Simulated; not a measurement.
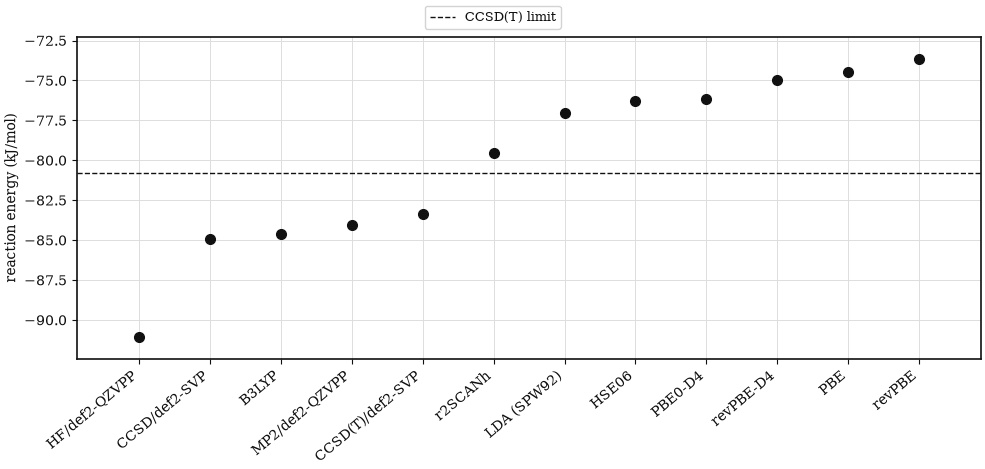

Electronic reaction energy of CH₅AlBrN ([NH2][AlH][CH2]Br) + CH₅N (CN) → CH₇AlN₂ (C[NH][AlH][NH2]) + CH₃Br (CBr) (SMILES in brackets) at several levels (functionals in def2-TZVPP unless a basis is named), isolated molecules at PBE0-D4 triple-zeta geometries, minima by their frequencies, no zero-point or thermal terms. The line is frozen-core CCSD(T) at the basis limit (MP2 extrapolated from triple and quadruple zeta, plus CCSD(T) less MP2 in a smaller set). No dispersion term is added to B3LYP, r2SCANh, HSE06, PBE and revPBE. The distance of CCSD/def2-SVP, MP2/def2-QZVPP and CCSD(T)/def2-SVP to the limit includes basis error.

> What range do the values span, the line included?

From −91.1 kJ/mol (HF/def2-QZVPP) to −73.7 kJ/mol (revPBE).

> Which level comes closest to the line (CCSD(T) limit), and which misses most?

Closest r2SCANh (−79.5 kJ/mol), against −80.8 kJ/mol; farthest HF/def2-QZVPP (−91.1 kJ/mol).

Known limits of this run: no scalar relativity up to krypton; outer-core shells are correlated without core-valence functions, which makes the correlated values less sure; one conformer of each flexible molecule.
